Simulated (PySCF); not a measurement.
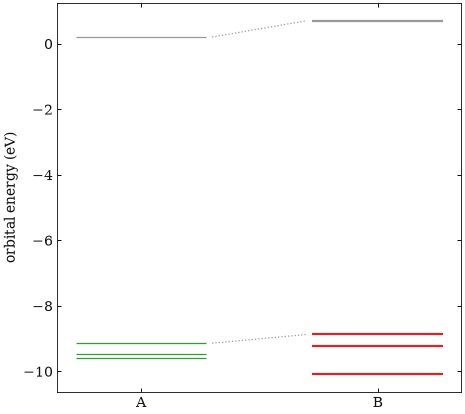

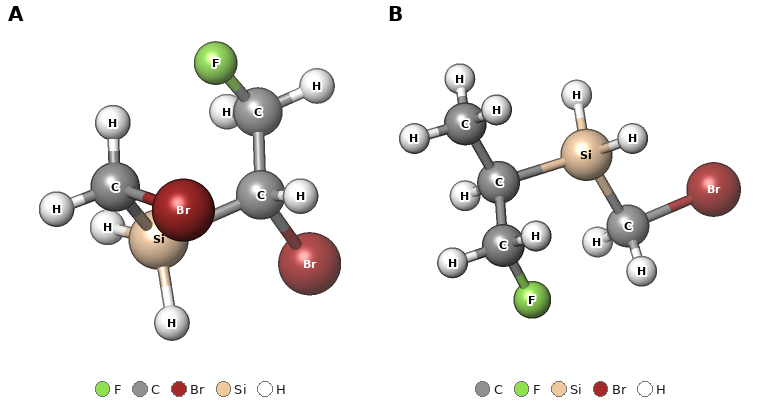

Related molecules: A is C₃H₇Br₂FSi, SMILES FC[C@H](Br)[SiH2]CBr; B is C₄H₁₀BrFSi, SMILES C[C@H](CF)[SiH2]CBr. Frontier orbital energies, CAM-B3LYP/def2-SVPD, PySCF 2.14.0, at a GFN2-xTB geometry (no frequency check); drawn are at most three filled levels and, in grey, the LUMO with any level within 0.03 eV of it; dotted lines join the HOMOs and the LUMOs.

What does the change do to the frontier levels?

Answer. From A to B the HOMO rises by 0.27 eV and the LUMO rises by 0.50 eV, so the separation goes from 9.35 to 9.58 eV.

Limits of at least one run: empty levels above zero depend strongly on the basis; one conformer of a flexible molecule; spin-orbit coupling is left out, and with Br it can shift these levels and split any degenerate set; the tight-binding geometry is rougher than a DFT one and adds to the error.

Time and hardware: of two timed runs behind this (TDDFT CAM-B3LYP/def2-SVPD; inputs of 14 to 17 atoms), the shorter took 52 s of wall time and the longer 56 s, on one thread of Intel Xeon 6975P-C. The hosts were shared, so the times are rough.
